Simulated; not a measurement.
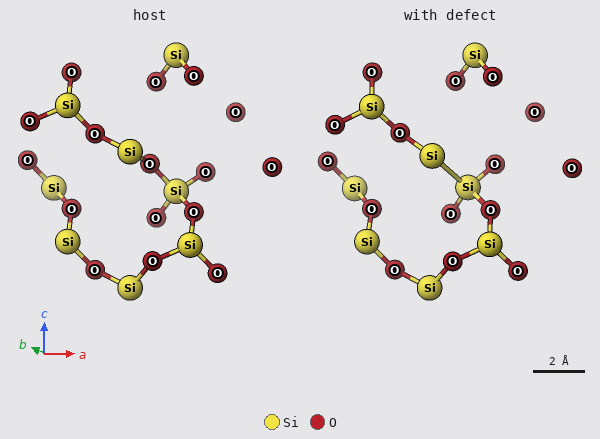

Left: perfect SiO2. Right: the same region with one point defect, after relaxing the atoms in a supercell of 72 sites. A ball-and-stick model of the atoms within 5.4 Å of one point, in a slice 3.4 Å thick across the line of sight, seen slightly off an axis.

Theory: DFT, PBEsol, PAW, plane waves. Settings: plane-wave cutoff 420 eV; k-point mesh 1 × 1 × 1; mesh shifted by (0.25, 0.25, 0.25); collinear spin. Fermi-Dirac smearing of 0.01 eV. The axes drawn are those of the host's conventional cell.

Which defect is it?

Answer. An oxygen atom is taken out (a vacancy).

The charge state of the cell is 0.

What does the relaxation do around it?

Answer. Around the empty O site the host had 2 Si at 1.62 Å; after relaxation the nearest atoms are 2 Si at 1.23 to 1.43 Å. Of the host's atoms, an oxygen atom moves furthest from its site, by 0.58 Å. The cell ends without a net magnetic moment.

The PBEsol relaxation behind this (71 atoms in its input) took 1.9 min of wall time on 7 threads of Arm Neoverse V2. The machine was shared, so the time is rough. The program was a development build.
